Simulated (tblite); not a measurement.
# C2H3BClF (SMILES C=C(F)BCl): GFN2-xTB

What is the vertical singlet–triplet gap of C2H3BClF at GFN2-xTB? 

The results are computed with tblite 0.8.0.

32 further runs of the same task are left out: 32 set aside as unsound or not needed.

### Step 1. The structure to begin with

The species is C2H3BClF (8 atoms), meant as a singlet with charge 0. SMILES: `C=C(F)BCl`. The coordinates come from a GFN2-xTB relaxation. This is one conformer, not always the lowest.

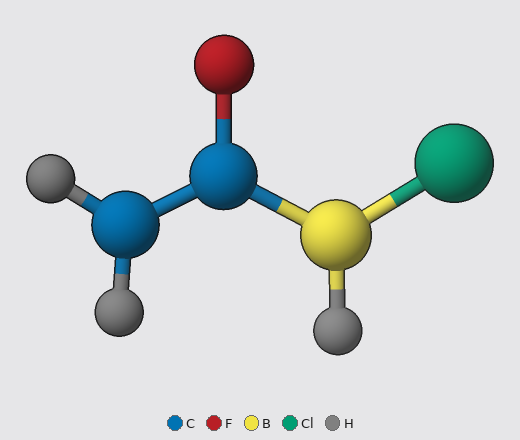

The structure, seen from a chosen angle (carbon blue, fluorine red, boron yellow, chlorine teal, hydrogen grey).

### Step 2. Energy and gradient at GFN2-xTB

Contents of xtb_job.py:

```python
# GFN2-xTB energy and gradient
import json
import numpy as np
from tblite.interface import Calculator
from tblite.interface import symbols_to_numbers

geometry = """
C      0.875360     0.766970     0.650950
C      0.009420    -0.213240     0.390450
F     -0.222150    -1.101650     1.395040
B     -0.747830    -0.422770    -0.956140
Cl    -1.828680    -1.701620    -1.144600
H      1.364890     0.853860     1.606780
H      1.105950     1.499060    -0.099730
H     -0.556970     0.319400    -1.842740
"""
lines = [l.split() for l in geometry.strip().splitlines()]
symbols = [l[0] for l in lines]
numbers = np.array(symbols_to_numbers(symbols))
positions = np.array([l[1:4] for l in lines], float) / 0.5291772

tb = Calculator("GFN2-xTB", numbers, positions, charge=0, uhf=0)
tb.set("accuracy", 0.1)
tb.add("spin-polarization", 1.0)
sp = tb.singlepoint()

print(f"total energy: {sp.get('energy') * 627.5095:.8f} kcal/mol")
eps = np.atleast_2d(sp.get("orbital-energies")) * 27.211386
occ = np.atleast_2d(sp.get("orbital-occupations"))
filled = occ.sum(axis=0) if eps.shape[0] == 1 else occ[0]
homo = np.nonzero(filled > 0.5)[0].max()
print(f"HOMO {eps[0, homo]:.4f} eV")
if homo + 1 < eps.shape[1]:
    print(f"LUMO {eps[0, homo + 1]:.4f} eV, gap {eps[0, homo + 1] - eps[0, homo]:.4f} eV")
mu = sp.get("dipole") * 2.541746
print(f"dipole: {np.linalg.norm(mu):.4f} D, components " + " ".join(f"{c:.4f}" for c in mu))
q = sp.get("charges")
g = sp.get("gradient")
print("atom     charge      dE/dx        dE/dy        dE/dz   (Eh/bohr)")
for i, s in enumerate(symbols):
    print(f"{s:<2}{i + 1:<3} {q[i]:9.4f} {g[i, 0]:12.7f} {g[i, 1]:12.7f} {g[i, 2]:12.7f}")
print(f"gradient norm {np.linalg.norm(g):.6f} Eh/bohr")
out = {k: np.asarray(sp.get(k)).tolist() for k in ("energy", "gradient", "charges", "dipole", "orbital-energies", "orbital-occupations")}
out.update(symbols=symbols, positions=(positions * 0.529177210903).tolist())
json.dump(out, open("results.json", "w"))
```

Command:

```sh
$ python xtb_job.py
```

Output:

```text
------------------------------------------------------------
  cycle        total energy    energy error   density error
------------------------------------------------------------
      1     -16.19489697991  -1.6323903E+01   2.0825012E-01
      2     -16.27223683109  -7.7339851E-02   1.3341538E-01
      3     -16.24024160624   3.1995225E-02   8.2846733E-02
      4     -16.31454969427  -7.4308088E-02   2.6690470E-02
      5     -16.31904458405  -4.4948898E-03   1.2296383E-02
      6     -16.31883600413   2.0857992E-04   7.9779839E-03
      7     -16.31945916876  -6.2316463E-04   1.4733927E-03
      8     -16.31945824453   9.2422946E-07   8.4166537E-04
      9     -16.31946496487  -6.7203411E-06   4.3576053E-04
     10     -16.31946655333  -1.5884592E-06   2.0168919E-04
     11     -16.31946664867  -9.5343310E-08   1.5775146E-04
     12     -16.31946690630  -2.5762652E-07   2.1277142E-05
     13     -16.31946689555   1.0744746E-08   2.9827030E-05
     14     -16.31946691008  -1.4531512E-08   3.8263136E-06
     15     -16.31946691014  -6.0822458E-11   2.2920019E-06
     16     -16.31946691018  -3.2230218E-11   8.7483952E-07
------------------------------------------------------------

 total:                                   0.017 sec
total energy: -10240.62052107 kcal/mol
HOMO -11.3168 eV
LUMO -8.2486 eV, gap 3.0682 eV
dipole: 2.5408 D, components 1.1724 2.0599 -0.9154
atom     charge      dE/dx        dE/dy        dE/dz   (Eh/bohr)
C 1     -0.0932   -0.0002536   -0.0002456    0.0001326
C 2      0.0898   -0.0000771    0.0000345    0.0003635
F 3     -0.2244    0.0001310   -0.0000677   -0.0001307
B 4      0.2983    0.0000321    0.0001796    0.0000311
Cl5     -0.1561   -0.0001260   -0.0001561   -0.0000294
H 6      0.0812    0.0000312    0.0000736   -0.0000110
H 7      0.0655    0.0001583    0.0001353   -0.0002517
H 8     -0.0611    0.0001040    0.0000465   -0.0001044
gradient norm 0.000730 Eh/bohr
```

Wall time 0.4 s (1 thread of Intel Xeon at 2.50GHz (Skylake/Cascade Lake), shared host).

### Step 3. The triplet at the same level

Contents of job.py:

```python
# GFN2-xTB energy and gradient with ASE
import json
import numpy as np
from ase import Atoms
from ase.units import Bohr
from tblite.ase import TBLite
from ase.units import Debye

mol = Atoms(["C", "C", "F", "B", "Cl", "H", "H", "H"], positions=Bohr * np.array([
    [1.654191, 1.449363, 1.230117],
    [0.017801, -0.402965, 0.737844],
    [-0.419803, -2.081817, 2.636244],
    [-1.413194, -0.798920, -1.806843],
    [-3.455704, -3.215596, -2.162981],
    [2.579268, 1.613562, 3.036374],
    [2.089943, 2.832813, -0.188462],
    [-1.052521, 0.603579, -3.482274],
]))
start = mol.get_positions()

mol.calc = TBLite(
    method="GFN2-xTB",
    multiplicity=3,
    accuracy=0.1,
    spin_polarization=1.0,
)
print(f"Potential energy: {mol.get_potential_energy():.6f} eV")
print(f"Dipole: {np.linalg.norm(mol.get_dipole_moment()) / Debye:.4f} D")
print("Charges:", np.round(mol.get_charges(), 4))
print("Forces (eV/angstrom):")
for a, F in zip(mol, mol.get_forces()):
    print(f"{a.symbol:<2} {F[0]:11.6f} {F[1]:11.6f} {F[2]:11.6f}")
json.dump(dict(energy=mol.get_potential_energy(), forces=mol.get_forces().tolist(), dipole=mol.get_dipole_moment().tolist(), charges=mol.get_charges().tolist(),
               symbols=mol.get_chemical_symbols(), start=start.tolist(), final=mol.positions.tolist()), open("results.json", "w"))
```

Command:

```sh
$ python job.py
```

Output:

```text
------------------------------------------------------------
  cycle        total energy    energy error   density error
------------------------------------------------------------
      1     -16.09167891059  -1.6220685E+01   2.0535314E-01
      2     -16.02152055020   7.0158360E-02   2.0217537E-01
      3     -16.12513838210  -1.0361783E-01   1.2370885E-01
      4     -16.15639770092  -3.1259319E-02   8.4638310E-02
      5     -16.19617413689  -3.9776436E-02   4.2996903E-02
      6     -16.19456811573   1.6060212E-03   3.7169063E-02
      7     -16.20012790415  -5.5597884E-03   1.3469058E-02
      8     -16.20107512609  -9.4722194E-04   1.2136623E-02
      9     -16.20180023079  -7.2510470E-04   3.2227821E-03
     10     -16.20169193714   1.0829365E-04   6.2173644E-03
     11     -16.20181327086  -1.2133372E-04   1.1558857E-03
     12     -16.20182570456  -1.2433701E-05   5.0587051E-04
     13     -16.20182815490  -2.4503451E-06   3.1897587E-04
     14     -16.20182849984  -3.4494026E-07   1.5495611E-04
     15     -16.20182824960   2.5023754E-07   1.8540769E-04
     16     -16.20182853624  -2.8663459E-07   8.9646451E-05
     17     -16.20182860671  -7.0476055E-08   2.0646545E-05
     18     -16.20182860889  -2.1759909E-09   8.2965570E-06
     19     -16.20182860848   4.0580517E-10   7.0263394E-06
     20     -16.20182860920  -7.1422335E-10   1.5609377E-06
------------------------------------------------------------

 total:                                   0.038 sec
Potential energy: -440.874213 eV
Dipole: 1.6367 D
Charges: [-0.1372  0.107  -0.1961  0.1871 -0.0715  0.0751  0.0487 -0.0131]
Forces (eV/angstrom):
C     1.927420    2.212483    0.465516
C    -2.117127   -1.945353   -1.420077
F    -0.128702   -0.075141   -0.158171
B     1.019394    0.707695    1.089036
Cl   -0.722480   -0.865870   -0.122615
H    -0.069318   -0.067139   -0.006004
H     0.014559   -0.013308    0.060955
H     0.076253    0.046633    0.091359
```

It took 0.62 s on 1 thread of Intel Xeon at 2.50GHz (Skylake/Cascade Lake), shared host.

### Step 4. Outcome

At GFN2-xTB:

```
                                        quantity         value
                           singlet: total energy  -16.31947 Eh
                          singlet: dipole moment        2.54 D
                            singlet: HOMO energy     -11.32 eV
                            singlet: LUMO energy      -8.25 eV
                          singlet: HOMO–LUMO gap       3.07 eV
               singlet: largest force on an atom    0.019 eV/Å
                           triplet: total energy  -16.20183 Eh
                          triplet: dipole moment        1.64 D
               triplet: largest force on an atom    3.207 eV/Å
vertical energy of the triplet above the singlet      3.201 eV
```

**Reading.** At this shape the triplet lies 3.20 eV (309 kJ/mol) above the singlet.
